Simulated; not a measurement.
# Li: a closer look at a trial structure

This session takes a relaxed cell of Li and sets out to compute bands, density of states and charges, tighten the relaxation, compute its phonons and get its elastic tensor.

Program: an electronic-structure code. Level of theory: DFT PBE, scalar-relativistic, plane waves, PAW. These are calculated values, not measurements.

1 further run of the same task is left out (set aside as unsound or not needed).

### 1 The system as given

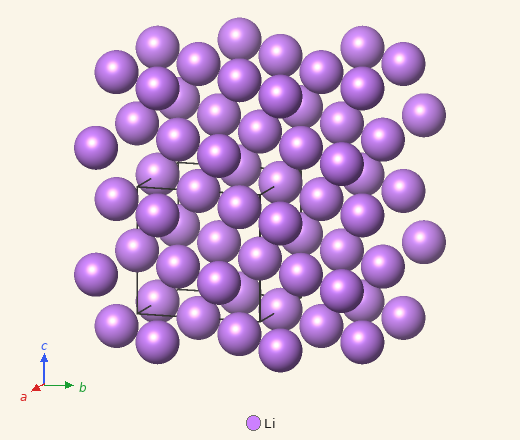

Start, viewed slightly off an axis; lithium purple. 2×2×2 cells are drawn. The cell drawn here is the conventional one.

Structure file:

```cif
data_structure
_symmetry_space_group_name_H-M 'P 1'
_symmetry_Int_Tables_number 1
_cell_length_a 3.0564
_cell_length_b 3.0560
_cell_length_c 3.0566
_cell_angle_alpha 60.003
_cell_angle_beta 59.989
_cell_angle_gamma 60.008
_cell_volume 20.19
loop_
_atom_site_label
_atom_site_type_symbol
_atom_site_fract_x
_atom_site_fract_y
_atom_site_fract_z
_atom_site_occupancy
Li1 Li 0.50000 0.50000 0.50000 1
```

It is the end of an earlier relaxation with the same method, from a generated guess; it is a trial structure. At a tolerance of 0.05 Å it has space group Fm-3m (No. 225); it has 20.19 Å³/atom, an uncorrected energy of -0.00 eV/atom over the standard state.

### 2 Static run: bands, density of states and charges

Contents of input.yaml:

```yaml
crystal:
  lattice:
    - [0.0, 2.1616240828, 2.1607679895]
    - [2.1610122527, 0.0, 2.1607679895]
    - [2.1610122527, 2.1616240828, 0.0]
  atoms:
    - { symbol: Li, position: [0.5, 0.5, 0.5] }
basis:
  ecutwfc: 420
kpoints:
  mp_grid: { grid: [22, 22, 22] }
  band_path:
    path:
      - [[0.0, 0.0, 0.0], [0.0, -0.5, -0.5], [0.24985853, -0.25014147, -0.5]]
      - [[-0.24985853, 0.25014147, -0.5], [-0.5, 0.0, -0.5], [-0.5, -0.25019803, -0.75019803]]
      - [[0.5, 0.25019803, -0.24980197], [0.5, 0.5, 0.0], [0.25005656, 0.5, -0.24994344]]
      - [[-0.25005656, -0.5, -0.75005656], [0.0, -0.5, -0.5]]
    npoints: 14
hamiltonian:
  xc: pbe
scf:
  occupations: { method: gaussian, width: 0.1 }
  n_extra_bands: 6
output:
  forces: true
  stress: true
  eigenvalues: true
  populations: true
  dos: { projected: true, de: 0.02, nscf_kmesh: { grid: [27, 27, 27] } }
  bader: true
  write_density: true
  write_potential: true
  elf: true
  volumetric_format: npy
```

Command:

```sh
dft run input.yaml --threads 1 --pin off --max-ram 2560MiB --backend cpu --events-out ev --progress --plain --runs-dir out
```

Log, cut to the lines that bear on the results:

```text
Warning: RAYON_NUM_THREADS=1 ignored (pool sized by the plan → 1); use --threads N
scf.n_extra_bands = 6 over 2 filled bands (N_el = 3.0): the run solves 8 bands
[...]
Pseudopotentials: kind: paw
Pseudopotential: Li, paw, valence charge 3, recommended cutoff 420 eV (normal), Li.paw
Functional definition: PBE
[...]
Crystal: 1 atoms, lattice volume = 20.187 Å³
Basis set: ecut = 420 eV, 411 PW (Γ), exchange–correlation on 48×48×48 points (8 copies of the dense FFT grid, shifted against one another)
Bands: 8, of which v1, the nominal top of the filled ones, is band 2 counted from 1 (1 counted from 0)
Symmetry: 8 space group operations
Space group: Fmmm (ITA 69), of the structure as read, at distance tolerance 2.7e-5 Å
k-points: 1530 of 10648
[...]
SCF iter   1: F=—  HF=-204.689438 eV  |F-HF|=—  |Δ(HF+E_count)|=         —  Δρ=2.12e-4  dr2=9.44e-6  ethr=1.77e-3  ⟨swp⟩=4.2  Hψ=85913  notcnv=0  defer=501
[...]
SCF iter   6: F=-204.689438 eV  HF=-204.689438 eV  |F-HF|=2.84e-14  |Δ(HF+E_count)|=  2.56e-13  Δρ=1.10e-8  dr2=1.65e-14  ethr=1.00e-12  ⟨swp⟩=4.9  Hψ=49960  notcnv=0
[...]
NSCF: frozen V_eff on 102 k-points
NSCF: frozen V_eff on 2744 k-points
SCF converged after 6 iterations
Free energy (F): -204.689438 eV
[...]
E sigma→0 (E₀):  -204.688203 eV
Entropy (-TS):   -0.002471 eV (-2.471 meV/atom)
Fermi energy:    1.048838 eV
[...]
--- Forces (eV/Å), atoms counted from 1 ---
  atom   1  Li     0.00000000     0.00000000     0.00000000
[...]
--- Stress (GPa, compression-positive) ---
        0.008705       0.000000       0.000000
        0.000000       0.007532       0.000000
        0.000000       0.000000       0.009179
  P = ⅓ Tr σ = 0.0085 GPa (0.085 kbar)
--- Band table (eV; the first three rows and the last of 1530) ---
  k-point 0: bands = ["-45.4713", "-2.5429", "15.4294", "15.4295", "15.4299", "19.3135", "19.3145", "19.3149"]
[...]
--- Löwdin populations: 1 site ---
  site symbol       q [e]
     0     Li      2.9046
  spilling = 0.031809 (of n_electrons = 3.000000)
--- Bader charges: 1 site ---
  site symbol  charge [e]  shift [e] shared [e]
     0     Li      0.7910     0.0005     0.0000
  maxima off the nuclei: 2, with 0.7910 electrons
  on the straight line to a nucleus their density falls by 4.9e-2 of itself; PAW files or a low cutoff
  can make one that falls by little (a run on other files and one at a higher cutoff tell): if they did, read the shared
  charge, to which what the maxima have on the atom's side is counted
  estimated error of the sums over rays = 3.6e-4 e
```

It took 63 s on 1 thread of Arm Neoverse V1, shared host; peak memory 0.6 GiB.

Per atom:

| atom | Löwdin electrons |
| --- | --- |
| Li1 | 2.90 |

From bands.tsv, the levels nearest the Fermi level at the path's corners, in eV from the Fermi level:

| point | band 2 | band 3 | band 4 |
| --- | --- | --- | --- |
| Γ | -3.59 | 14.38 | 14.38 |
| Y | 1.52 | 4.70 | 8.44 |
| C0 | 3.49 | 3.49 | 4.39 |
| A0 | 3.49 | 3.49 | 4.39 |
| Z | 1.52 | 4.70 | 8.45 |
| B0 | 3.49 | 3.49 | 4.39 |
| D0 | 3.49 | 3.49 | 4.39 |
| T | 1.52 | 4.70 | 8.44 |
| G0 | 3.49 | 3.49 | 4.39 |
| H0 | 3.49 | 3.49 | 4.39 |
| Y | 1.52 | 4.70 | 8.44 |

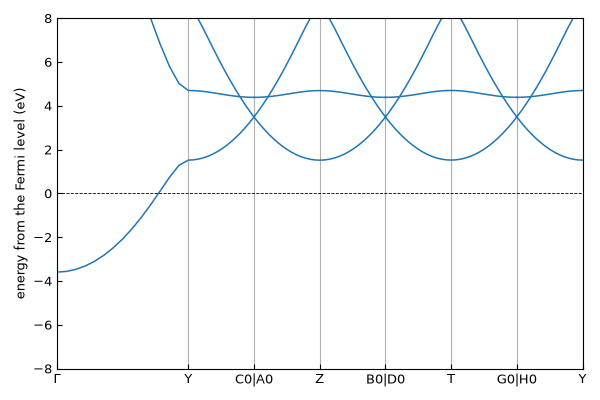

Bands along the path. Deeper bands lie below the window drawn.

Counts of states by energy window (eV from the Fermi level), total and by projection:

| from | to | total | Li 2s |
| --- | --- | --- | --- |
| -8 | -7 | 0.00 | 0.00 |
| -7 | -6 | 0.00 | 0.00 |
| -6 | -5 | 0.00 | 0.00 |
| -5 | -4 | 0.00 | 0.00 |
| -4 | -3 | 0.06 | 0.06 |
| -3 | -2 | 0.22 | 0.21 |
| -2 | -1 | 0.31 | 0.29 |
| -1 | 0 | 0.41 | 0.33 |
| 0 | 1 | 0.47 | 0.24 |
| 1 | 2 | 0.38 | 0.09 |
| 2 | 3 | 0.16 | 0.02 |
| 3 | 4 | 0.58 | 0.22 |
| 4 | 5 | 0.45 | 0.06 |
| 5 | 6 | 0.40 | 0.03 |

A further 2 or so states lie below the table's range.

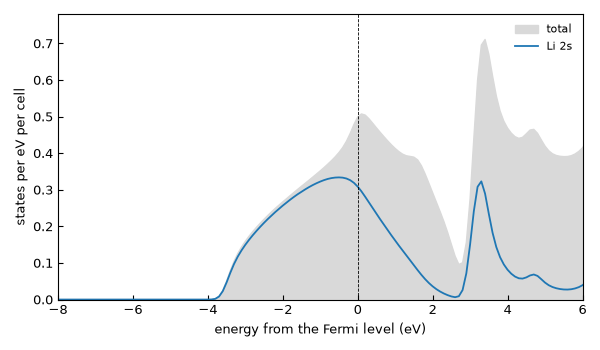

Total and projected density of states, smoothed over about 0.40 eV.

Axes a, b and c in the maps are those of this run's conventional cell (a, b, c = 4.322, 4.323, 4.322 Å).

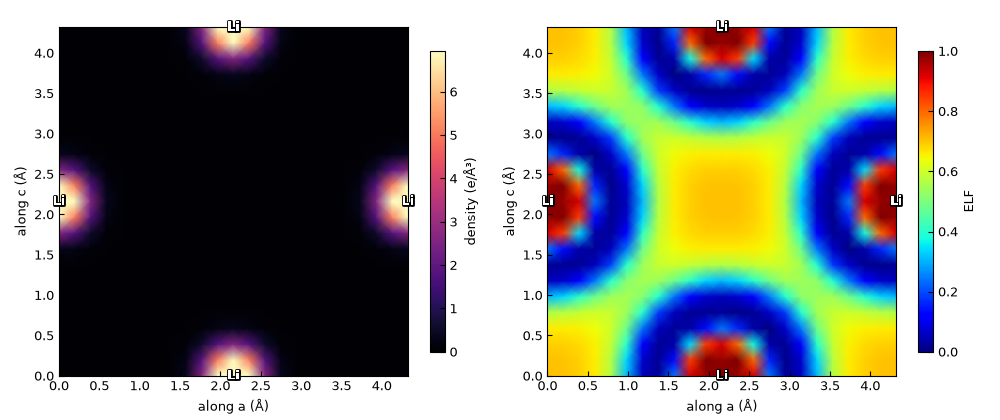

Density (left) and ELF (right) in a lattice plane of the grid's cell (edges 4.32 and 4.32 Å, at 0.000 of the third edge), which holds Li. Only atoms in the plane are labelled; the density scale stops at 6.94 e/Å³. Both are smooth fields of the valence electrons: close to the nuclei they are not physical.

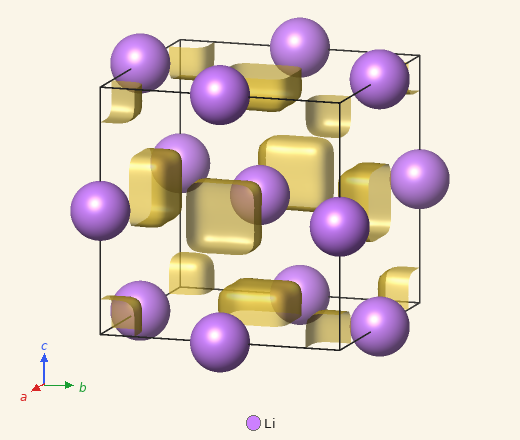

Surface of ELF = 0.65, drawn in one cell.

Maxima of ELF outside the ion cores: 0.71 between the atoms, 2.2 Å from Li.

### 3 Changed: xc_grid 4, mp_grid.grid [15, 15, 15], preconditioner kerker

Contents of input.yaml:

```yaml
crystal:
  lattice:
    - [0.0, 2.1616240828, 2.1607679895]
    - [2.1610122527, 0.0, 2.1607679895]
    - [2.1610122527, 2.1616240828, 0.0]
  atoms:
    - { symbol: Li, position: [0.5, 0.5, 0.5] }
basis:
  ecutwfc: 420
  xc_grid: 4
kpoints:
  mp_grid: { grid: [15, 15, 15] }
hamiltonian:
  xc: pbe
scf:
  occupations: { method: gaussian, width: 0.1 }
  mixing: { preconditioner: kerker }
output:
  forces: true
  eigenvalues: true
  stress: true
```

Command:

```sh
dft run input.yaml --threads 1 --pin off --max-ram 2560MiB --backend cpu --events-out ev --progress --plain --runs-dir out
```

Log, cut to the lines that bear on the results:

```text
Warning: RAYON_NUM_THREADS=1 ignored (pool sized by the plan → 1); use --threads N
[...]
[... 3 set-up lines as earlier in the session ...]
[...]
Crystal: 1 atoms, lattice volume = 20.187 Å³
Basis set: ecut = 420 eV, 411 PW (Γ), exchange–correlation on 96×96×96 points (64 copies of the dense FFT grid, shifted against one another)
Bands: 6, of which v1, the nominal top of the filled ones, is band 2 counted from 1 (1 counted from 0)
[... 2 set-up lines as earlier in the session ...]
k-points: 512 of 3375
[...]
SCF iter   1: F=—  HF=-204.687042 eV  |F-HF|=—  |Δ(HF+E_count)|=         —  Δρ=2.35e-4  dr2=1.20e-5  ethr=1.77e-3  ⟨swp⟩=4.2  Hψ=23599  notcnv=0
[...]
SCF iter   6: F=-204.687045 eV  HF=-204.687045 eV  |F-HF|=4.55e-13  |Δ(HF+E_count)|=  5.27e-11  Δρ=3.85e-8  dr2=1.31e-13  ethr=1.00e-12  ⟨swp⟩=1.8  Hψ=9710  notcnv=0
[...]
SCF converged after 6 iterations
Free energy (F): -204.687045 eV
[...]
E sigma→0 (E₀):  -204.685402 eV
Entropy (-TS):   -0.003285 eV (-3.285 meV/atom)
Fermi energy:    1.033670 eV
[...]
--- Forces (eV/Å), atoms counted from 1 ---
  atom   1  Li     0.00000000     0.00000000    -0.00000000
[...]
--- Stress (GPa, compression-positive) ---
        0.044972       0.000000       0.000000
        0.000000       0.044819       0.000000
        0.000000       0.000000       0.045010
  P = ⅓ Tr σ = 0.0449 GPa (0.449 kbar)
--- Band table (eV; the first three rows and the last of 512) ---
  k-point 0: bands = ["-45.4703", "-2.5429", "15.4296", "15.4297", "15.4300", "19.3133"]
[...]
```

Run time: 3.7 s. Hardware: 1 thread of Arm Neoverse V1, shared host; peak memory 0.33 GiB.

| run | ending | energy change | pressure (GPa) | gap (eV) | force (eV/Å) | cycles | time |
| --- | --- | --- | --- | --- | --- | --- | --- |
| step 2 | converged | 0 | 0.0 | 0.00 | 0.00 | 6 | 63 s |
| variant | converged | +2.4 meV/atom | 0.0 | 0.00 | 0.00 | 6 | 3.7 s |

Changing the numerical grids, k-point mesh and mixing moves the energy by +2.4 meV/atom. Of the settings changed, the mesh is the one that moves energies this far.

(Continued in part 2 of 2.)
